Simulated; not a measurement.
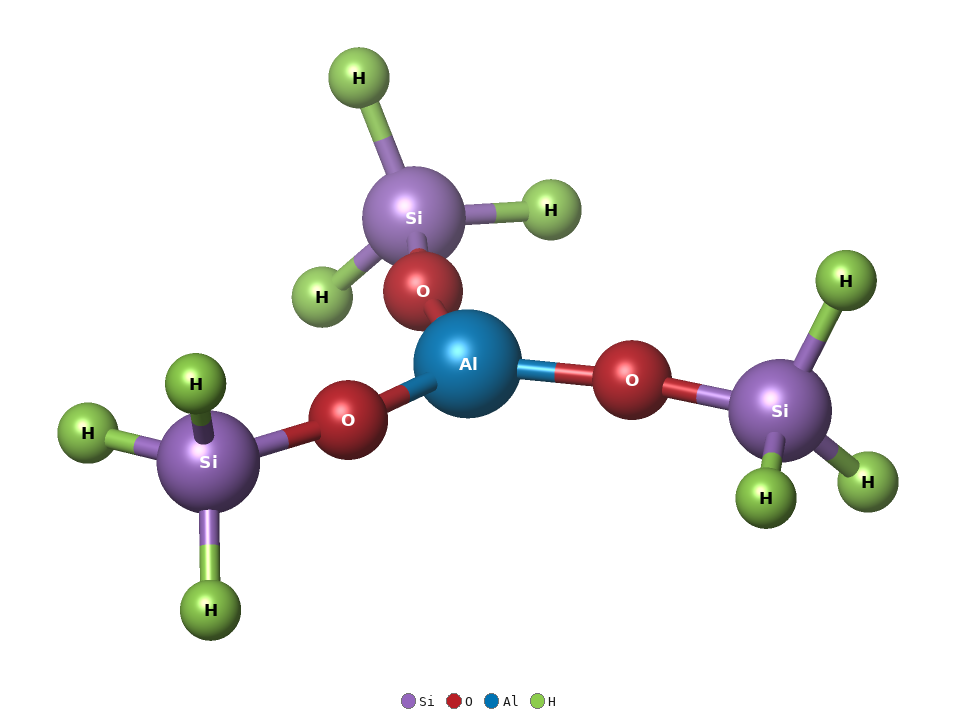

The picture shows the input geometry.

Input:

```yaml
crystal:
  periodic: [false, false, false]
  atoms:
    - {symbol: Si, position_ang: [2.713965, -0.092744, 1.811712]}
    - {symbol: O, position_ang: [1.461384, -0.099704, 0.778399]}
    - {symbol: Al, position_ang: [-0.009634, 0.002210, -0.002600]}
    - {symbol: O, position_ang: [-0.125944, -0.397696, -1.618512]}
    - {symbol: Si, position_ang: [0.121702, -0.855037, -3.156932]}
    - {symbol: O, position_ang: [-1.364698, 0.503675, 0.831537]}
    - {symbol: Si, position_ang: [-2.838022, 0.941652, 1.355107]}
    - {symbol: H, position_ang: [3.429654, -1.393673, 1.741958]}
    - {symbol: H, position_ang: [2.242331, 0.121214, 3.206199]}
    - {symbol: H, position_ang: [3.656352, 0.999086, 1.451189]}
    - {symbol: H, position_ang: [-0.793507, -1.974609, -3.501116]}
    - {symbol: H, position_ang: [-0.145545, 0.287924, -4.069130]}
    - {symbol: H, position_ang: [1.525881, -1.306003, -3.351402]}
    - {symbol: H, position_ang: [-3.173673, 0.193038, 2.594642]}
    - {symbol: H, position_ang: [-3.869385, 0.649139, 0.323897]}
    - {symbol: H, position_ang: [-2.853562, 2.398828, 1.649252]}
basis:
  gaussian: {orbitals: def2-SVP}
hamiltonian: {xc: {name: r2SCAN}}
correlation: {method: rpa}
md: {timestep: 1 fs, n_steps: 50, ensemble: nvt_nose_hoover, temperature: 500, initial_velocities: maxwell_boltzmann, seed: 732}
```

Command:

```sh
dft run in.yaml --threads 2 --pin off --events-out ev --progress --plain --max-ram 22528MiB --backend cpu
```

Output:

```
Error: forces are implemented only for Hartree–Fock and Kohn–Sham states of molecules, for MP2, coupled cluster and FCI on these and for active spaces without a correction or with SC-NEVPT2: ask for no forces
```

The program refused the input.

The run behind this (16 atoms in its input) lasted 0.05 s of wall time on 2 threads of AMD EPYC 7R13. The host was shared, and the program was a development build.
